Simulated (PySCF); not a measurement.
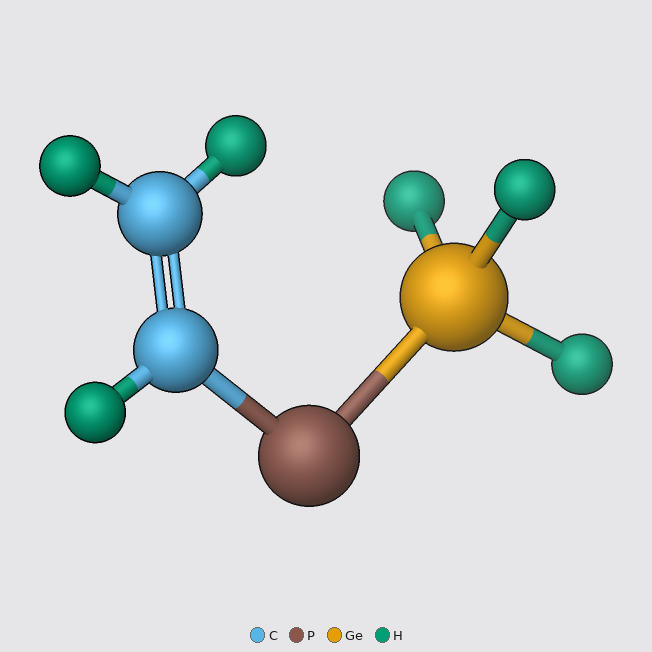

Charge −1, singlet. The computed structure is the end point of a GFN2-xTB optimisation. No frequency run is at hand to confirm it as a minimum. Level of theory: PBE0/def2-SVPD, gas phase (PySCF 2.14.0).

Computed properties:

The species is C2H6GeP(-) (`C=C[P-][GeH3]`).
- HOMO energy (Kohn–Sham orbital): −0.07 eV
- mean static polarisability: 107.7 bohr³

The geometry is semi-empirical. Around Ge, P such bond lengths and angles can be off by a tenth of an ångström or more and by several degrees, and values that hang on the shape move with them.

Timing: the TDDFT PBE0/def2-SVPD run behind this (10 atoms in its input) needed 16 s on one thread of Intel Xeon Platinum 8488C, with a peak memory of 0.62 GiB. The host was shared with other jobs, which can slow a run.
